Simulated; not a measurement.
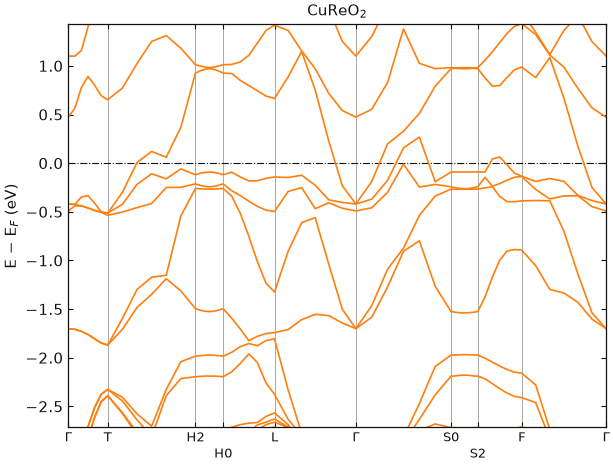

Source: calculation with the program.

Band structure. Energies are counted from the Fermi level. The path runs straight from each named point to the next. The path has few k points, so lines between them are rough.

Input of the run:

```
crystal:
  lattice:
    - [3.058904, 0.0, 0.0]
    - [-1.529452, 2.64909024, 0.0]
    - [0.0, -1.76605681, 5.38527644]
  atoms:
    - { symbol: Re, position: [0.5, 0.0, 0.5], spin: 2, spin_axis: [1.0, 0.0, 0.0] }
    - { symbol: O, position: [0.1061, 0.2122, 0.3183] }
    - { symbol: O, position: [0.8939, 0.7878, 0.6817] }
    - { symbol: Cu, position: [0.0, 0.0, 0.0], spin: 1, spin_axis: [-0.5, 0.86602, 0.0] }
  symmetry: { detect: false }
kpoints:
  mp_grid: { grid: [7, 7, 7], shift: [0, 0, 0] }
  band_path:
    path:
      - [0.0, 0.0, 0.0]
      - [0.0, 0.0, 0.5]
      - [0.63081782, -0.31540891, 0.5]
      - [0.68459085, -0.36918196, 0.18459099]
      - [0.49999988, 1.6e-07, 2.5e-07]
      - [0.0, 0.0, 0.0]
      - [0.68459085, -0.34229543, 0.0]
      - [0.65770434, -0.34229544, 0.34229549]
      - [0.49999988, -0.50000004, 0.49999975]
      - [0.0, 0.0, 0.0]
    npoints: 6
magnetization:
  noncollinear: true
  spin_orbit: false
scf:
  occupations: { method: cold, width: 0.0174 }
  lower_state_search: "off"
  max_iter: 200
hamiltonian:
  pseudopotentials: { kind: paw }
  xc: pbe
basis:
  ecutwfc: 420
  fft_grid_basis: typed
output:
  forces: true
  stress: true
  eigenvalues: true
  bader: true
  populations: true
  elf: true
  write_potential: true
  volumetric_format: npy
  dos:
    e_range: [-12, 8]
    de: 0.05
    projected: { site_lists: { Cu: [Cu], O: [O], Re: [Re] } }
    method: { smearing: { sigma: 0.1, scheme: gaussian } }
checkpoint:
  read: saved_state
```

> Is there a gap at the Fermi level?

A metal: bands cross the Fermi level along this path.

> Which levels at S2 lie nearest to the Fermi level?

At S2 the nearest levels lie 0.09 eV below and 0.97 eV above the Fermi level.

The run is magnetic, with a net spin moment of 2.0 μB a cell, so time reversal doesn't pair the spinor levels. The structure was built from a prototype or by substitution, so it need not be a known phase. The atoms aren't at rest in this cell (largest force 0.8 eV/Å), so the relaxed material can differ. The cell is at 39 GPa in this functional.

Cost: the run behind this (4 atoms in its input) took 3.5 min of wall time on 2 threads (processor not recorded). The program was a development build.
